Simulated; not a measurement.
**BH₄O₂: geometry relaxation**

- system: BH₄O₂, multiplicity 2
- method: UKS revPBE/6-31G*

The input holds or restrains some coordinates. It belongs to a series of runs on one base structure; here: pulled along the bonds that form and break, towards end A. Figures and captions count atoms from 1; the log counts them from 0 in places.

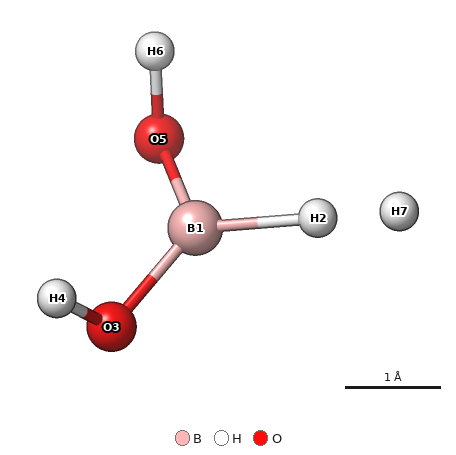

Figure 1. The input geometry (ball-and-stick view, seen at a tilt; atoms are numbered from 1 in the order of the input). Bond lengths as drawn: B–H 1.44 Å, B–O 1.41 Å and H–O 1.01 Å.

**Summary**

- outcome: converged under the restraints of the input
- total energy: −4833.4967 eV
- mean-field energy: −4833.4967 eV
- ⟨S²⟩: 0.750
- largest force (length of the vector) at the end, held atoms and coordinates included: 0.345 eV/Å
- hardware: 1 thread of Arm Neoverse V1, 24 GiB of memory available, shared host
- wall time: 16 s
- peak memory: 0.12 GiB

**The input**
```yaml
crystal:
  periodic: [false, false, false]
  atoms:
    - { symbol: B, position_ang: [0.0, 0.0, 0.0] }
    - { symbol: H, position_ang: [0.0, 0.0, 1.44] }
    - { symbol: O, position_ang: [1.2211, 0.0, -0.705] }
    - { symbol: H, position_ang: [1.5209, -0.9519, -0.8599] }
    - { symbol: O, position_ang: [-1.2211, 0.0, -0.705] }
    - { symbol: H, position_ang: [-1.7308, -0.8467, -0.4965] }
    - { symbol: H, position_ang: [0.0, 0.0, 2.4] }
magnetization:
  spin_polarized: true
  initial_magnetization: 1
basis:
  gaussian: { orbitals: "6-31G*" }
hamiltonian:
  xc: revpbe
relax:
  f_tol: 0.15
  max_steps: 25
  restrain:
    - { distance: [1, 6], at: 1.86, k: 30.0 }
    - { distance: [0, 1], at: 1.19, k: 30.0 }
output:
  orbitals: {}
```

Launch command:
```bash
dft run input.yaml --threads 1 --pin off --max-ram 2048MiB --backend cpu --events-out ev --progress --plain --runs-dir out
```

**Log**
```
The last accepted step is kept in [file] (removed where the run ends without a failure and the disk answers)
Engine: dft, aarch64-unknown-linux-gnu
Functional definition: revPBE
  parameter kappa = 1.245
  parameter beta = 0.06672455060314922
  exchange = pbe_x(kappa = kappa, mu = beta*pi^2/3)
  correlation = pbe_c(beta = beta)
599 factors; their error is unknown
mean field evaluation 1: about -4825.2390 eV, gradient 4.6e1 eV
mean field evaluation 2: about -4792.3877 eV, gradient 1.0e2 eV
mean field evaluation 4: about -4832.2102 eV, gradient 4.7e0 eV
mean field evaluation 8: about -4832.2699 eV, gradient 1.3e-1 eV
mean field evaluation 16: about -4832.2700 eV, gradient 3.4e-5 eV
mean field -4832.26997655 eV, -177.5826462080 hartree, gradient 3.4e-5 eV, S^2 0.754897; 0 other end points of the search recorded, 0 dependent functions left out
the calculation of the forces begins
reference -4832.27000750 eV, -177.5826473454 hartree; 13, 12 occupied and 40, 41 virtual orbitals, 599 factors
relax step   1: F+E_penalty+E_count = -4832.26997655 eV  Δ(F+E_penalty+E_count) = +0.000e0 eV  max|allowed force component| = 1.507e0 eV/Å  E_restraint = 13.08750000 eV  max|allowed force component, restraints' pulls added| = 3.441e1 eV/Å  Δτ_max = 0.0000 Å  (27 SCF iters, accepted)
  distance H 1 - H 6 = 0.9600 Å
  distance B 0 - H 1 = 1.4400 Å
these checks for a lower state are left out or cut short: starts, cluster_reference, orbital_swaps, neighbouring_geometries, increment
599 factors; their error is unknown
mean field -4832.37895139 eV, -177.5866509595 hartree, gradient 1.6e-5 eV, S^2 0.752563; 0 other end points of the search recorded, 0 dependent functions left out
the calculation of the forces begins
reference -4832.37898343 eV, -177.5866521371 hartree; 13, 12 occupied and 40, 41 virtual orbitals, 599 factors
relax step   2: F+E_penalty+E_count = -4832.37895139 eV  Δ(F+E_penalty+E_count) = -1.090e-1 eV  max|allowed force component| = 1.022e0 eV/Å  E_restraint = 4.10994643 eV  max|allowed force component, restraints' pulls added| = 1.787e1 eV/Å  Δτ_max = 0.1945 Å  (33 SCF iters, accepted)
  distance H 1 - H 6 = 1.3421 Å
  distance B 0 - H 1 = 1.2659 Å
these checks for a lower state are left out or cut short: starts, cluster_reference, orbital_swaps, neighbouring_geometries, increment
599 factors; their error is unknown
mean field evaluation 32: about -4832.3881 eV, gradient 6.5e-6 eV
mean field -4832.38814658 eV, -177.5869888765 hartree, gradient 6.5e-6 eV, S^2 0.750826; 0 other end points of the search recorded, 0 dependent functions left out
the calculation of the forces begins
reference -4832.38818000 eV, -177.5869901045 hartree; 13, 12 occupied and 40, 41 virtual orbitals, 599 factors
relax step   3: F+E_penalty+E_count = -4832.38814658 eV  Δ(F+E_penalty+E_count) = -9.195e-3 eV  max|allowed force component| = 2.064e0 eV/Å  E_restraint = 0.45042780 eV  max|allowed force component, restraints' pulls added| = 5.253e0 eV/Å  Δτ_max = 0.1985 Å  (33 SCF iters, accepted)
  distance H 1 - H 6 = 1.6924 Å
  distance B 0 - H 1 = 1.1458 Å
these checks for a lower state are left out or cut short: starts, cluster_reference, orbital_swaps, neighbouring_geometries, increment
599 factors; their error is unknown
mean field -4832.75868465 eV, -177.6006058993 hartree, gradient 7.9e-6 eV, S^2 0.750633; 0 other end points of the search recorded, 0 dependent functions left out
the calculation of the forces begins
reference -4832.75871782 eV, -177.6006071183 hartree; 13, 12 occupied and 40, 41 virtual orbitals, 599 factors
relax step   4: F+E_penalty+E_count = -4832.75868465 eV  Δ(F+E_penalty+E_count) = -3.705e-1 eV  max|allowed force component| = 1.633e0 eV/Å  E_restraint = 0.05296910 eV  max|allowed force component, restraints' pulls added| = 1.915e0 eV/Å  Δτ_max = 0.1999 Å  (35 SCF iters, accepted)
  distance H 1 - H 6 = 1.8014 Å
  distance B 0 - H 1 = 1.1804 Å
these checks for a lower state are left out or cut short: starts, cluster_reference, orbital_swaps, neighbouring_geometries, increment
599 factors; their error is unknown
mean field -4833.01835172 eV, -177.6101484884 hartree, gradient 8.9e-6 eV, S^2 0.750522; 0 other end points of the search recorded, 0 dependent functions left out
the calculation of the forces begins
reference -4833.01838494 eV, -177.6101497089 hartree; 13, 12 occupied and 40, 41 virtual orbitals, 599 factors
relax step   5: F+E_penalty+E_count = -4833.01835172 eV  Δ(F+E_penalty+E_count) = -2.597e-1 eV  max|allowed force component| = 1.259e0 eV/Å  E_restraint = 0.00528986 eV  max|allowed force component, restraints' pulls added| = 1.296e0 eV/Å  Δτ_max = 0.2000 Å  (34 SCF iters, accepted)
  distance H 1 - H 6 = 1.8721 Å
  distance B 0 - H 1 = 1.2043 Å
these checks for a lower state are left out or cut short: starts, cluster_reference, orbital_swaps, neighbouring_geometries, increment
599 factors; their error is unknown
mean field -4833.31173739 eV, -177.6209302128 hartree, gradient 2.3e-5 eV, S^2 0.750482; 0 other end points of the search recorded, 0 dependent functions left out
the calculation of the forces begins
reference -4833.31177082 eV, -177.6209314414 hartree; 13, 12 occupied and 40, 41 virtual orbitals, 599 factors
relax step   6: F+E_penalty+E_count = -4833.31173739 eV  Δ(F+E_penalty+E_count) = -2.934e-1 eV  max|allowed force component| = 7.574e-1 eV/Å  E_restraint = 0.00540168 eV  max|allowed force component, restraints' pulls added| = 7.574e-1 eV/Å  Δτ_max = 0.2000 Å  (34 SCF iters, accepted)
  distance H 1 - H 6 = 1.8733 Å
  distance B 0 - H 1 = 1.2035 Å
these checks for a lower state are left out or cut short: starts, cluster_reference, orbital_swaps, neighbouring_geometries, increment
599 factors; their error is unknown
mean field evaluation 64: about -4833.4807 eV, gradient 2.3e-5 eV
mean field -4833.48069574 eV, -177.6271393175 hartree, gradient 2.3e-5 eV, S^2 0.750481; 0 other end points of the search recorded, 0 dependent functions left out
the calculation of the forces begins
reference -4833.48072934 eV, -177.6271405523 hartree; 13, 12 occupied and 40, 41 virtual orbitals, 599 factors
relax step   7: F+E_penalty+E_count = -4833.48069574 eV  Δ(F+E_penalty+E_count) = -1.690e-1 eV  max|allowed force component| = 4.414e-1 eV/Å  E_restraint = 0.00326551 eV  max|allowed force component, restraints' pulls added| = 5.547e-1 eV/Å  Δτ_max = 0.1998 Å  (33 SCF iters, accepted)
  distance H 1 - H 6 = 1.8657 Å
  distance B 0 - H 1 = 1.2036 Å
these checks for a lower state are left out or cut short: starts, cluster_reference, orbital_swaps, neighbouring_geometries, increment
599 factors; their error is unknown
mean field -4833.49666492 eV, -177.6277261741 hartree, gradient 1.4e-5 eV, S^2 0.750471; 0 other end points of the search recorded, 0 dependent functions left out
the calculation of the forces begins
reference -4833.49669955 eV, -177.6277274466 hartree; 13, 12 occupied and 40, 41 virtual orbitals, 599 factors
relax step   8: F+E_penalty+E_count = -4833.49666492 eV  Δ(F+E_penalty+E_count) = -1.597e-2 eV  max|allowed force component| = 3.240e-1 eV/Å  E_restraint = 0.00414991 eV  max|allowed force component, restraints' pulls added| = 1.474e-1 eV/Å  Δτ_max = 0.1999 Å  (28 SCF iters, accepted)
  distance H 1 - H 6 = 1.8706 Å
  distance B 0 - H 1 = 1.2029 Å
```

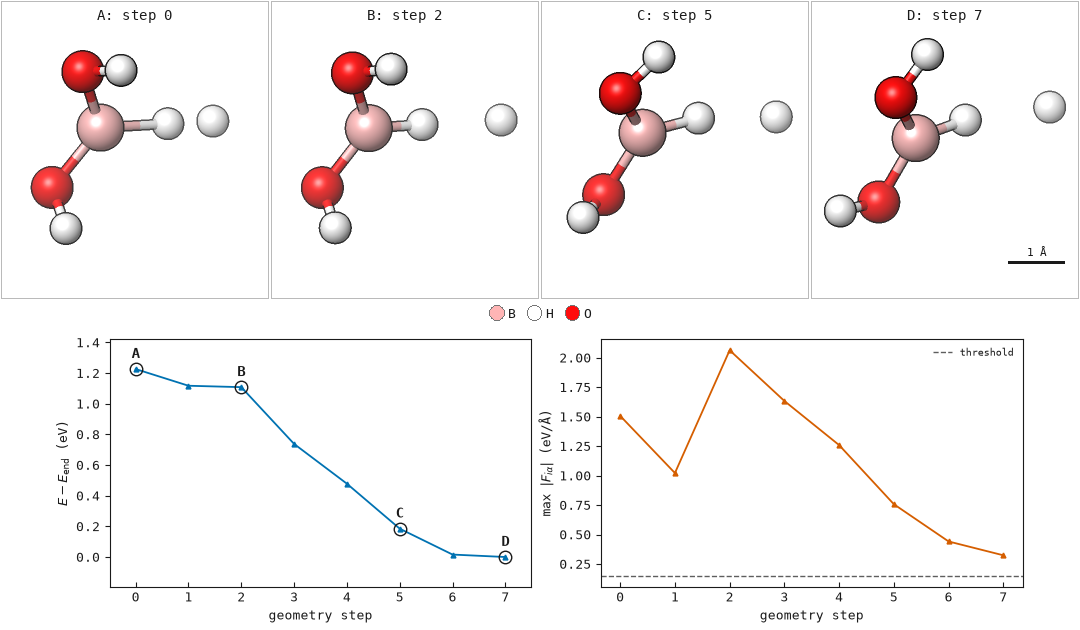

Figure 2. Frames of the restrained relaxation (ball-and-stick view, seen at a tilt) above the curves, on which the letters mark them (the first geometry is step 0 here and step 1 in the log).

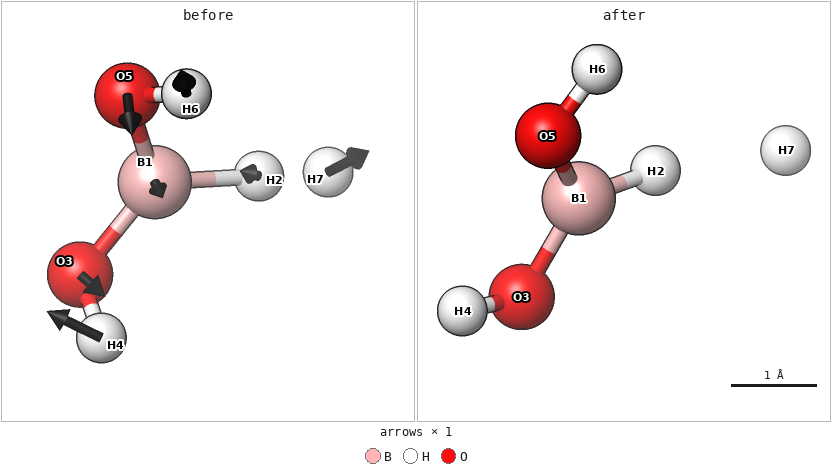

Figure 3. Before (left) and after (right) the restrained relaxation, at one scale (ball-and-stick view, seen at a tilt). The black arrows give the displacements, at true length. H4 moves most after the best rigid fit: 0.72 Å. By element the largest moves are H 0.72 Å, O 0.58 Å, B 0.25 Å. Distances before and after: B1–H2 1.440 → 1.203 Å, O5–H6 1.010 → 0.975 Å, B1–O3 1.410 → 1.375 Å, O3–H4 1.010 → 0.981 Å. Among the angles that change: H2–B1–O5 120.0° → 122.4°, H2–B1–O3 120.0° → 117.6°. Over 7 geometry steps the energy falls by 1.227 eV. The largest force component goes from 1.5 to 0.32 eV/Å. (Atoms are counted from 1 in the order of the input.)

```
599 factors; their error is unknown
mean field -4833.49666492 eV, -177.6277261741 hartree, gradient 1.3e-5 eV, S^2 0.750471; 1 other end points of the search recorded, 0 dependent functions left out
the calculation of the forces begins
reference -4833.49669955 eV, -177.6277274466 hartree; 13, 12 occupied and 40, 41 virtual orbitals, 599 factors
Total energy: -4833.49669955 eV, -177.6277274466 hartree
Atom 0 at     0.080713    -0.236459     0.000136 Å, force     0.021040    -0.116345    -0.323959 eV/Å
Atom 1 at    -0.073609     0.014182     1.166424 Å, force     0.002080     0.058619     0.132287 eV/Å
Atom 2 at     1.368894    -0.274930    -0.478989 Å, force    -0.115997    -0.004174    -0.043272 eV/Å
Atom 3 at     1.362596    -0.502496    -1.433476 Å, force     0.009446     0.018889     0.043464 eV/Å
Atom 4 at    -0.982449    -0.498317    -0.849910 Å, force     0.131193     0.016204     0.021583 eV/Å
Atom 5 at    -1.824507    -0.447374    -0.361619 Å, force    -0.037666     0.008565     0.001714 eV/Å
Atom 6 at    -0.141537     0.146794     3.031034 Å, force    -0.010096     0.018241     0.168182 eV/Å
Dipole moment:    -0.301793    -0.053455    -0.147301 e Å
```

**Trajectory as extended XYZ (Å, eV, eV/Å), 8 frames, from step=1 to step=8**
```
7
Properties=species:S:1:pos:R:3:forces:R:3 step=1 energy=-4832.26998
B     0.0000    0.0000    0.0000    0.0042  -0.3621  -1.5070
H     0.0000    0.0000    1.4400   -0.0009   0.0027   0.0887
O     1.2211    0.0000   -0.7050   -0.2137  -0.9942   0.4966
H     1.5209   -0.9519   -0.8599   -0.3640   1.3233   0.1224
O    -1.2211    0.0000   -0.7050    0.2128  -1.3739   0.4496
H    -1.7308   -0.8467   -0.4965    0.3617   1.4075   0.0643
H     0.0000    0.0000    2.4000   -0.0001  -0.0032   0.2853
7
Properties=species:S:1:pos:R:3:forces:R:3 step=2 energy=-4832.37895
B    -0.0002   -0.0065   -0.0134   -0.0396  -0.3238  -0.6889
H    -0.0001   -0.0001    1.2524   -0.0163  -0.0130  -0.0525
O     1.2208   -0.0041   -0.7011   -0.1552  -0.6258   0.2718
H     1.5186   -0.9424   -0.8597   -0.2058   0.9432   0.0261
O    -1.2180   -0.0097   -0.7071    0.3320  -1.0019   0.0477
H    -1.7310   -0.8358   -0.4921    0.0864   1.0220   0.1901
H     0.0000    0.0000    2.5945   -0.0015  -0.0008   0.2056
7
Properties=species:S:1:pos:R:3:forces:R:3 step=3 energy=-4832.38815
B    -0.0006   -0.0151   -0.0452   -0.0498  -0.2684  -1.7845
H    -0.0018   -0.0016    1.1006   -0.0557  -0.0048   2.0637
O     1.2222   -0.0075   -0.7046    0.0727  -0.0957  -0.1056
H     1.5193   -0.9297   -0.8632    0.0028   0.3807  -0.1351
O    -1.2105   -0.0269   -0.7262    0.2305  -0.6208  -0.5842
H    -1.7383   -0.8181   -0.4809   -0.1998   0.6088   0.3197
H    -0.0001    0.0003    2.7930   -0.0006   0.0002   0.2261
7
Properties=species:S:1:pos:R:3:forces:R:3 step=4 energy=-4832.75868
B    -0.0147   -0.0957   -0.0631    0.1015   0.3222  -1.1536
H    -0.1648   -0.0813    1.1076   -0.0937  -0.0937   0.9517
O     1.2734    0.0153   -0.5945   -0.0794  -0.8333   0.0913
H     1.5422   -0.8695   -0.9607   -0.2060   0.8938  -0.0836
O    -1.1378   -0.1225   -0.8860   -0.3807  -1.6333   0.5785
H    -1.8188   -0.7071   -0.4117    0.6467   1.3316  -0.5664
H     0.1106    0.0623    2.8820    0.0117   0.0127   0.1820
7
Properties=species:S:1:pos:R:3:forces:R:3 step=5 energy=-4833.01835
B    -0.0037   -0.0387   -0.0591    0.1267  -1.2589  -0.7710
H    -0.1843   -0.1419    1.1272   -0.1641   0.6484   0.2953
O     1.3057   -0.0135   -0.5281   -0.1444  -0.1817   0.3041
H     1.4313   -0.8111   -1.0893   -0.0532   0.5677  -0.3291
O    -1.0519   -0.2927   -0.9466    0.3145  -0.0529   0.5756
H    -1.8008   -0.6034   -0.3928   -0.0921   0.2713  -0.2404
H     0.0940    0.1027    2.9623    0.0125   0.0061   0.1654
7
Properties=species:S:1:pos:R:3:forces:R:3 step=6 energy=-4833.31174
B     0.0245   -0.1405   -0.0274    0.0788  -0.4025  -0.5897
H    -0.1736   -0.0803    1.1581   -0.0814   0.3828   0.1451
O     1.3317   -0.0879   -0.4791   -0.1751  -0.7418  -0.1164
H     1.4041   -0.7021   -1.2549   -0.0111   0.7574   0.1114
O    -1.0091   -0.3867   -0.9291    0.1249  -0.0912   0.5308
H    -1.8246   -0.5290   -0.4019    0.0560   0.0822  -0.2490
H     0.0370    0.1279    3.0079    0.0080   0.0133   0.1677
7
Properties=species:S:1:pos:R:3:forces:R:3 step=7 energy=-4833.48070
B     0.0240   -0.2133    0.0016    0.3463  -0.0425   0.1616
H    -0.1727    0.0442    1.1608   -0.0564   0.0703   0.1284
O     1.3413   -0.2622   -0.3974   -0.1455  -0.0735  -0.3534
H     1.4012   -0.5248   -1.3469   -0.0324   0.1125   0.2805
O    -0.9879   -0.4747   -0.8856   -0.3141  -0.1890  -0.4414
H    -1.8720   -0.4941   -0.4694    0.1921   0.1065   0.0492
H     0.0562    0.1263    3.0106    0.0100   0.0158   0.1751
7
Properties=species:S:1:pos:R:3:forces:R:3 step=8 energy=-4833.49666
B     0.0807   -0.2365    0.0001    0.0210  -0.1163  -0.3240
H    -0.0736    0.0142    1.1664    0.0021   0.0586   0.1323
O     1.3689   -0.2749   -0.4790   -0.1160  -0.0042  -0.0433
H     1.3626   -0.5025   -1.4335    0.0094   0.0189   0.0435
O    -0.9824   -0.4983   -0.8499    0.1312   0.0162   0.0216
H    -1.8245   -0.4474   -0.3616   -0.0377   0.0086   0.0017
H    -0.1415    0.1468    3.0310   -0.0101   0.0182   0.1682
```

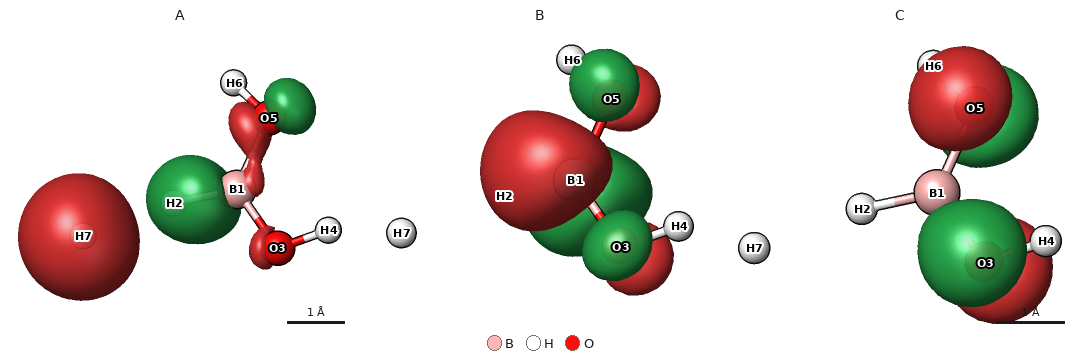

Figure 4. Three frontier orbitals at ±0.15 Å⁻³ᐟ² (green and red are the two phases). C is the HOMO−1 (α) (−7.18 eV). A is the HOMO (α) (−6.52 eV). Its weight (Hirshfeld) is mainly on H7 (65 %), B1 (10 %) and H2 (10 %). B is the LUMO (α) (0.47 eV). Its weight (Hirshfeld) is mainly on B1 (55 %), O3 (15 %) and O5 (15 %). The HOMO–LUMO gap is 6.99 eV between the orbital energies.

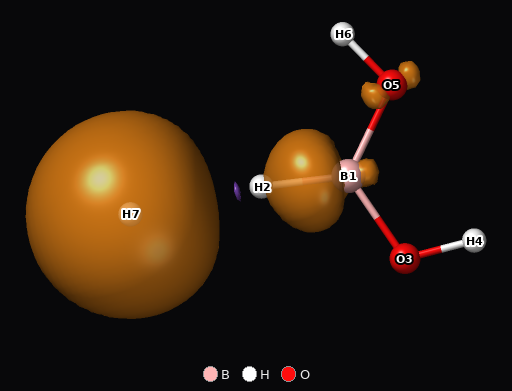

Figure 5. Isosurfaces of the spin density (α minus β) at +0.01 (orange) and −0.01 e/Å³ (purple), seen face on. The unpaired spin (1 electron) lies mostly on H7 (about 0.9), in electrons by Hirshfeld's partition.
